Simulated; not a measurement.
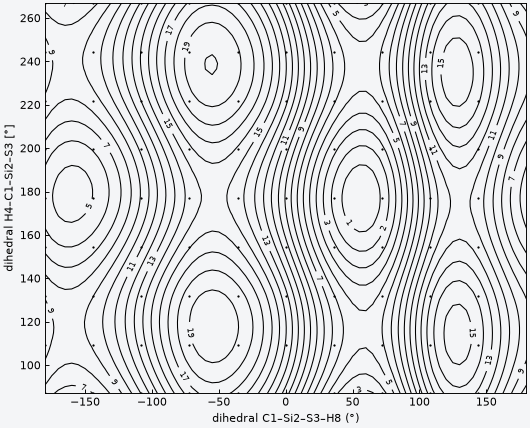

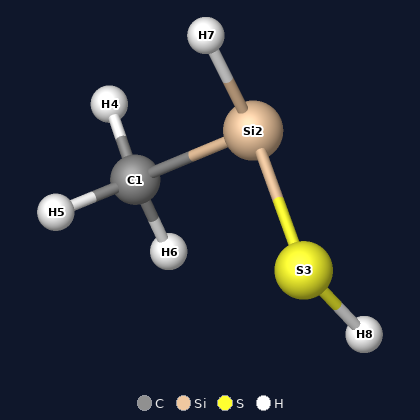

Energy landscape of CH5SSi, SMILES C[SiH]S, spin multiplicity 2. 
- First axis: dihedral C1–Si2–S3–H8. Second axis: dihedral H4–C1–Si2–S3.
- Nothing is relaxed (all other coordinates rigid).
- Grid: 10 × 9 points.
- Points are written as (first, second).
- All energies are given in kJ/mol relative to the relaxed molecule at the same level.
- Computed with UKS PBE-D4/def2-TZVP.

In the figure: contour lines labelled in kJ/mol (none above 20), dots at the grid points. Between grid points the surface is interpolated. The second picture is the structure at the lowest point.

> Where are the wells?

The lowest grid point is at (72°, 177.0°), 1.2 kJ/mol from the relaxed molecule at the same level. The bottom of the well lies between grid points, at about (55°, 175°), about 0.97 kJ/mol lower on the interpolated surface. The energy also falls towards the edge at (72°, 87.0°) (2.4 kJ/mol above the lowest) and (72°, 267.0°) (2.7 kJ/mol above the lowest), where a further well may lie outside the range. There is a further well near (−144°, 177.0°) (3.9 kJ/mol above the lowest at that grid point). The highest grid point, (−72°, 244.5°), lies 18.1 kJ/mol above the lowest. On the interpolated surface the easiest way out of the lowest well to the well at about (−160°, 180°) passes a barrier of about 11 kJ/mol, counted from the interpolated bottom of the well.

The whole map (90 points run) took 8.3 min on 1 thread of Arm Neoverse V2 (shared host).
